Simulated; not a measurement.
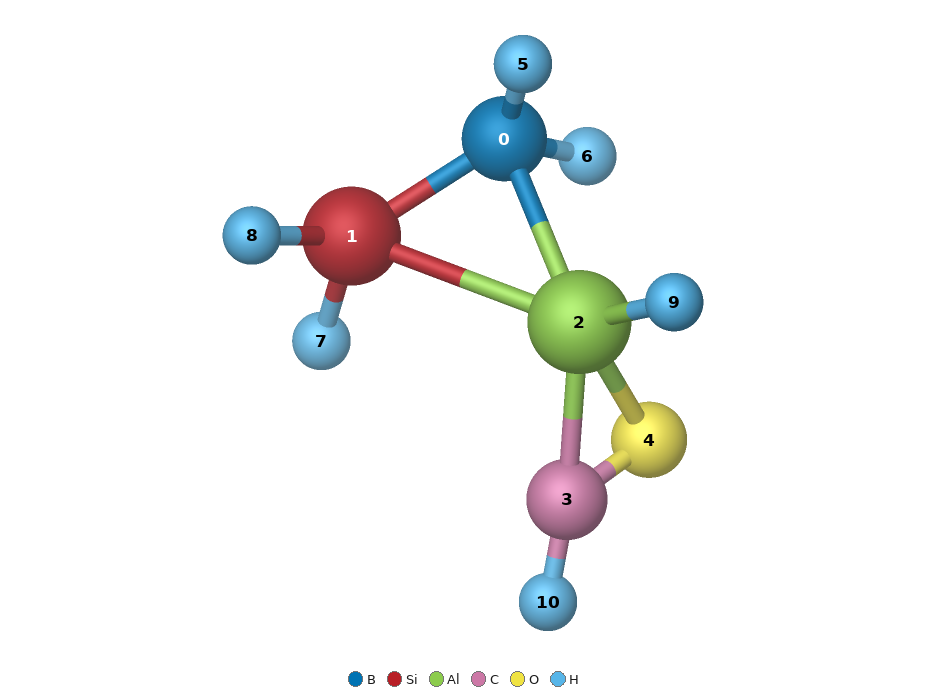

The structure as it stands in the input. Atoms are numbered from 0, in the order of the input.

Input:

```yaml
crystal:
  periodic: [false, false, false]
  atoms:
    - {symbol: B, position_ang: [-1.359030, 0.116298, 1.033243]}
    - {symbol: Si, position_ang: [0.238126, -0.644769, 1.616073]}
    - {symbol: Al, position_ang: [-0.020084, 0.808926, -0.628636]}
    - {symbol: C, position_ang: [1.166178, -0.251333, -1.747447]}
    - {symbol: O, position_ang: [-0.013379, -0.476152, -2.097724]}
    - {symbol: H, position_ang: [-1.701630, 1.177204, 1.471579]}
    - {symbol: H, position_ang: [-2.004700, -0.418084, 0.164016]}
    - {symbol: H, position_ang: [0.849697, -1.884449, 1.065655]}
    - {symbol: H, position_ang: [1.197989, 0.015760, 2.538759]}
    - {symbol: H, position_ang: [-0.250019, 2.292958, -1.107894]}
    - {symbol: H, position_ang: [1.962252, -0.793359, -2.287125]}
basis:
  gaussian: {orbitals: "6-31G*"}
hamiltonian: {xc: {name: revPBE}, dispersion: d3bj}
md: {timestep: 1 fs, n_steps: 20, ensemble: nvt_langevin, temperature: 500, initial_velocities: maxwell_boltzmann, friction: 0.01, seed: 155}
```

Command:

```sh
dft run in.yaml --threads 4 --pin off --events-out ev --progress --plain --max-ram 10444MiB
```

Output (its end):

```
mean field -18325.20332266 eV, -673.4388008389 hartree, gradient 1.3e-5 eV, S^2 0.000000; 1 other end points of the search recorded, 0 dependent functions left out
the calculation of the forces begins
reference -18325.20338145 eV, -673.4388029994 hartree; 26, 26 occupied and 69, 69 virtual orbitals, 1117 factors
md step    20: t =    20.00 fs  T =   302.2 K  F+E_penalty+E_count = -18325.78567993 eV  E_kin = 0.429616 eV  (30 SCF iters, 3 dispersion substeps)
Total energy: -18325.78573873 eV, -673.4602042345 hartree
Atom 0 at    -1.374306     0.036443     1.033726 Å, force    -1.232201     0.087361    -1.294711 eV/Å
Atom 1 at     0.262055    -0.716259     1.561148 Å, force     0.545915    -0.706377     0.185378 eV/Å
Atom 2 at    -0.073093     0.943525    -0.569225 Å, force     0.814999    -1.481374    -0.582697 eV/Å
Atom 3 at     1.245562    -0.172759    -1.786699 Å, force     0.024808     0.399702     0.090356 eV/Å
Atom 4 at     0.078463    -0.534334    -2.074566 Å, force    -1.481064     0.226703     0.281681 eV/Å
Atom 5 at    -1.711361     1.090718     1.595579 Å, force     0.298847    -0.563617    -0.151115 eV/Å
Atom 6 at    -2.079803    -0.305121     0.006158 Å, force     0.718945     0.232222     1.037096 eV/Å
Atom 7 at     1.201009    -1.959476     1.275577 Å, force    -0.822499     0.896726    -0.130224 eV/Å
Atom 8 at     0.875772     0.057088     2.656191 Å, force     0.453964     0.186497     0.361956 eV/Å
Atom 9 at    -0.612454     2.314641    -1.093967 Å, force     0.045384     0.372267    -0.203214 eV/Å
Atom 10 at     1.978119    -0.734096    -2.428679 Å, force     0.632903     0.349889     0.405494 eV/Å
Dipole moment:     0.411629    -0.055390    -0.068558 e Å
```

The run converged.

Cost: the run behind this (11 atoms in its input) took 16 s on 4 threads of Intel Xeon Platinum 8488C. The host was shared, and the program was a development build.
